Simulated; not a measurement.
# Layer-resolved density of states of 1T-BiTeI bilayer

The density of states of 1T-BiTeI bilayer, projected onto the atoms of each layer (PBE-D3(BJ), 12 × 12 k-points in the plane). Symbols along the top name the layers, the dashed line is the valence edge. The brightest or darkest 1 % of values share one colour.

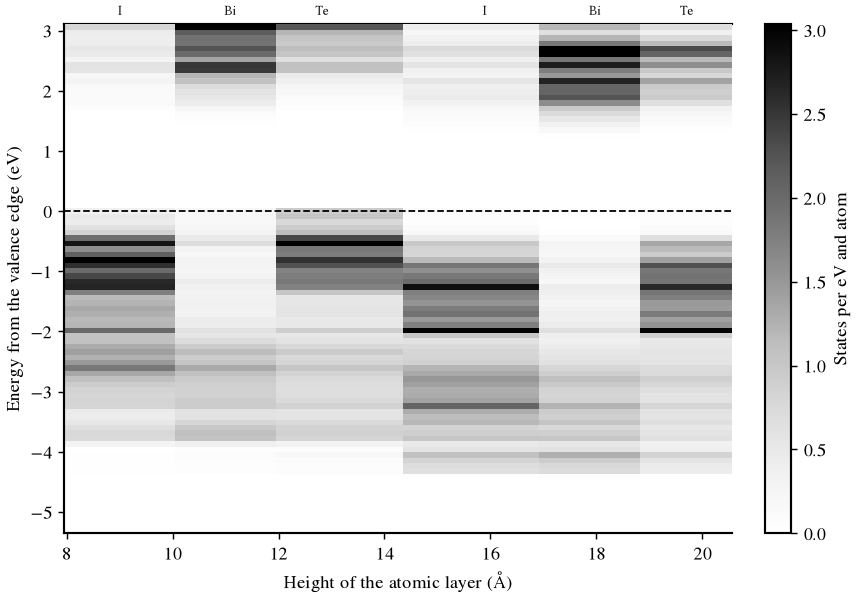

On this mesh of k-points the gap is 1.23 eV, and no layer has states in it. In the top 1 eV of the valence band the Te layer at 12.8 Å has the most states per atom (1.71 per eV), in the lowest 1 eV of the conduction band the Bi layer at 18.0 Å (1.22). Only some of the empty bands were computed, so the map stops below the last of them and may lack states near its top. Spin–orbit coupling is left out. The sheet is a model: the run doesn't tell whether it can be made.

Cost of the run (SCF, bands and DOS, PBE-D3(BJ), BiTeI, 6 atoms, k-mesh 12×12×1, cutoff 420 eV): 52 s of wall time on 4 threads of Arm Neoverse V1, shared host.
